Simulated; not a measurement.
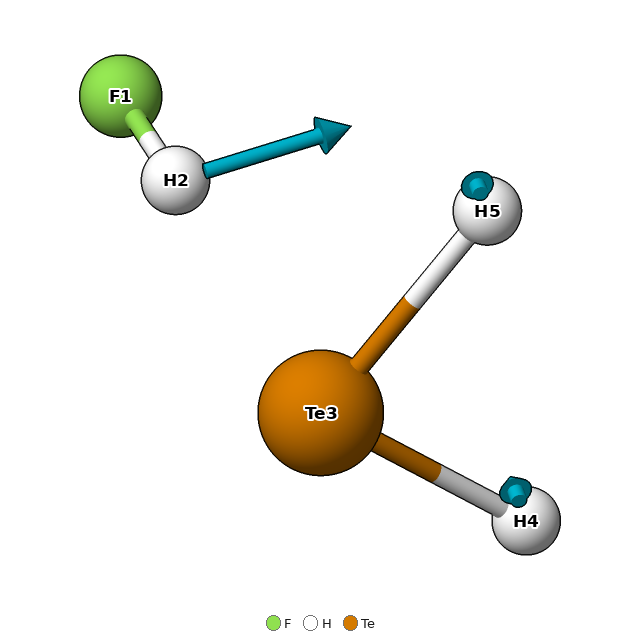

The arrows show one normal mode. Harmonic vibrations computed with RKS PBE0-D4/def2-TZVP, core potentials on Te at a stationary point of the same level.

### Estimate its harmonic wavenumber.

481 cm⁻¹; it is mode 4 of 9 counted from the lowest.

Timing: the PBE0-D4/def2-TZVP vibrational analysis behind this (5 atoms in its input) took 24 s of wall time on 2 threads of Intel Xeon Platinum 8488C. The host was shared with other jobs. The program was a development build.
